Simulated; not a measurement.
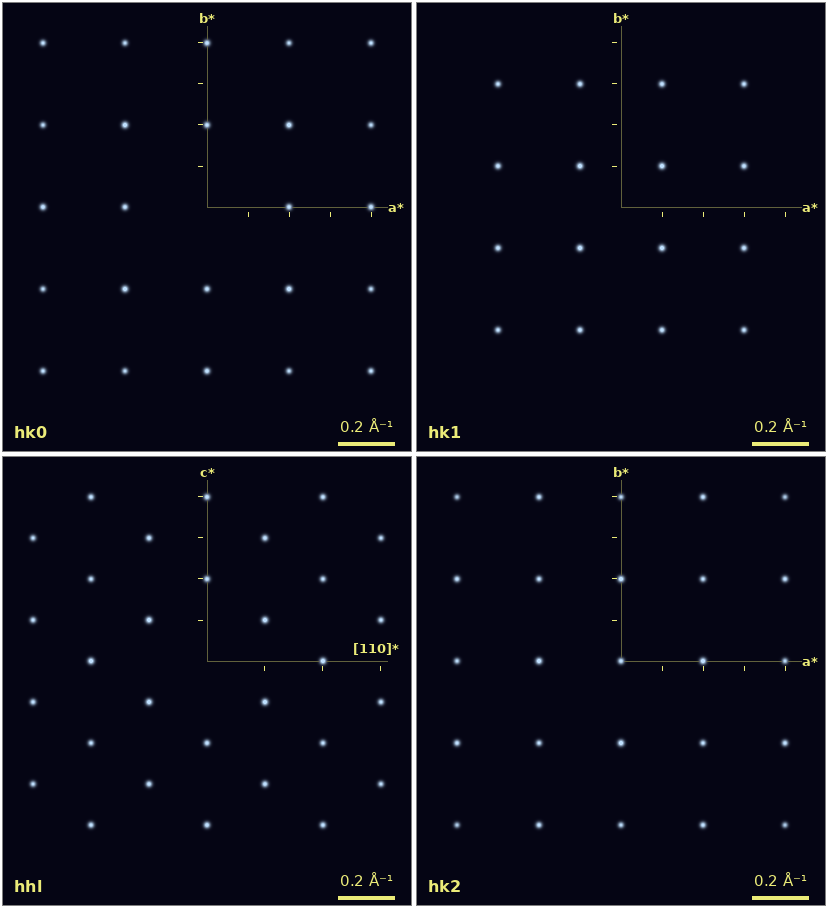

Four undistorted layers of reciprocal space, calculated for a single crystal (X-rays, kinematic |F|², B = 0.5 Å²). Tick marks count the reciprocal lattice steps of the conventional cell along each axis.

What cell do the layers give?

Answer. a* = 0.147, b* = 0.147, c* = 0.147 Å⁻¹; the cell is cubic with a = 6.81 Å.

List the systematic absences.

Answer. Reflections are present only under these conditions. hkl: h + k = 2n, h + l = 2n; hk0: h = 2n, k = 2n; hhl: h + l = 2n; h00: h = 2n. The lattice is face-centred (F).

Which space groups fit?

Answer. The intensities have Laue symmetry m-3m (the hk0 layer shows 4mm, hk1 shows 4mm). With these conditions the candidates are F432 (No. 209), F-43m (No. 216), Fm-3m (No. 225). Diffraction geometry alone does not choose among them; the structure has F-43m. The compound is CmP. Structure: the input geometry of an electronic-structure calculation (not necessarily at equilibrium); the starting structure was generated, so it need not be a known form of this composition.

Cost: the PBE+U single point behind this (2 atoms in its input) took 3 s on 4 threads (processor not recorded). Command: `dft run input.yaml --threads 4 --pin off --max-ram 8192MiB --backend cpu --events-out ev --progress --plain --runs-dir out`. The program was a development build.
